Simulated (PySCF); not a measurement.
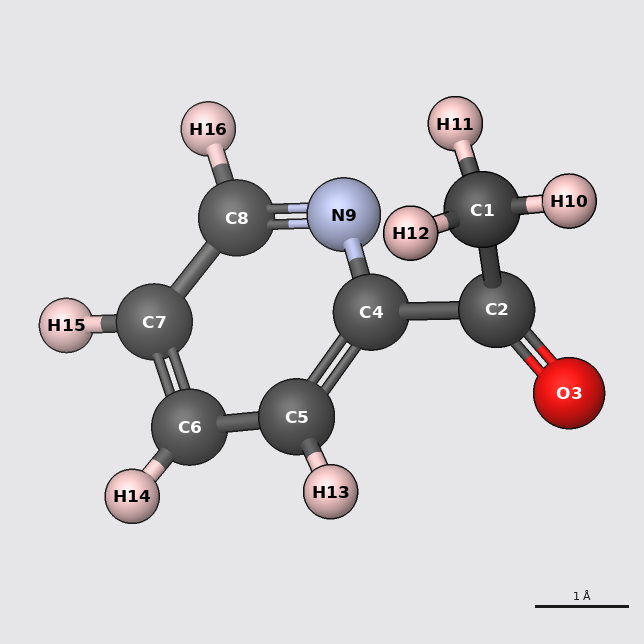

Atoms carry their numbers in the input. Geometry: a frame of a GFN2-xTB molecular-dynamics simulation, not a minimum.

**Describe the coordination of atom 8.**

C8 has 3 neighbours (C7 at 1.43, N9 at 1.32, H16 at 1.24 Å); the arrangement is trigonal planar.

**How are the neighbours of atom 2 arranged?**

C2 has 3 neighbours (C1 at 1.49, O3 at 1.20, C4 at 1.57 Å); the arrangement is trigonal planar.

**How are the neighbours of atom 1 arranged?**

C1 has 4 neighbours (C2 at 1.49, H10 at 1.06, H11 at 1.13, H12 at 1.03 Å); the arrangement is tetrahedral.

**Describe the coordination of atom 9.**

N9 has 2 neighbours (C4 at 1.32, C8 at 1.32 Å); the arrangement is bent.

**What is the dihedral angle C7–C8–N9–C4?**

4° in size, that is syn (eclipsed).

Time and hardware: the PBE0/pcSseg-1 NMR shielding run behind this (16 atoms in its input) took 63 s (wall time) on one thread (processor not recorded).
